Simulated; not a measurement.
## Te2Mo monolayer (2H): energy less the reference against strain, fitted and tested on a withheld row

System: Te2Mo monolayer (2H), 1 Mo and 2 Te in the cell. From the study “Te2Mo monolayer (2H) under uniaxial strain along the armchair direction, normal to a, with the width clamped”.

Method: DFT PBEsol, scalar-relativistic, plane waves, PAW; PAW set soft_1. Settings shared by all rows: cutoff 420 eV, 9×9×1 k-mesh. The width is clamped, so the contraction across the strain that a free sheet shows is left out. Spin-orbit coupling is left out, which can matter for the heavy elements here. The starting cell was built on a prototype and not taken from a measurement. The PAW files were made for PBE; the program adapts parts of them to the functional of the run, but their partial waves stay those of PBE, an approximation that was not tested in this session. Only the zone centre was solved, so an instability at another wavevector cannot show here.

Energies are extrapolated to zero smearing, and E0 is that at rest; the cell is clamped and the atoms are relaxed.

Results; the value marked ? is withheld:

```csv
strain (%),energy less the reference (meV/atom)
-3,?
-2,4.22
-1,1.03
0,0.00
1,0.98
2,3.84
3,8.43
4,14.66
5,22.41
```

Q: Fit the rows given and predict the energy less the reference at strain = -3 %.

**Law.** Counted from rest, the energy starts with the square of the strain, and a cubic term holds the first anharmonic part. In symbols, E = c2 x² + c3 x³, x in %, with energy less the reference in meV/atom.

**Fit.** Least squares on 7 rows gives c2 = 1.0046 and c3 = -0.02177.

```csv
strain (%),computed,fit,computed − fit
-2,4.22,4.193,0.027
-1,1.03,1.026,0.004
1,0.98,0.983,-0.003
2,3.84,3.844,-0.004
3,8.43,8.454,-0.024
4,14.66,14.680,-0.020
5,22.41,22.394,0.016
```

The cubic term is negative, so stretching costs less than compression of the same size.

**Prediction.** At strain = -3 % the law predicts 9.629 meV/atom. The computed value is 9.73 meV/atom, 0.101 above the prediction. The row lies beyond the fitted rows, so this is an extrapolation. The miss is 5.9 times the rms residual of the fit, 0.017.

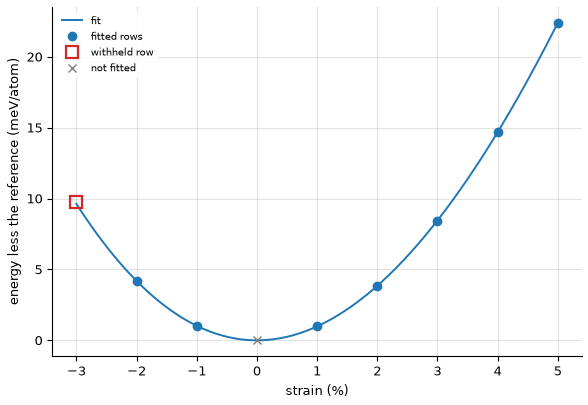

The rows, the fitted law and the withheld row.

Wall times in the study that this comes from, which may hold more runs than are used here (PBEsol, Te2Mo, 3 atoms, k-mesh 9×9×1, cutoff 420 eV), all on 4 threads of Arm Neoverse V1, shared host:

| run | runs | wall time |
| --- | --- | --- |
| cell relaxation | 2 | 10 to 27 s each |
| DFPT phonons | 9 | 52 to 78 s each |
| relaxation of atoms | 8 | 26 to 31 s each |

[Logs are printed without paths, hosts, clocks, repeated set-up lines and the standing remarks that a program may print on its own settings, such as how far it seeks lower states.]

[Hosts, paths, dates, database ids (printed as entryN), source tags and the programs' standing remarks are cut or masked in the printed files.]
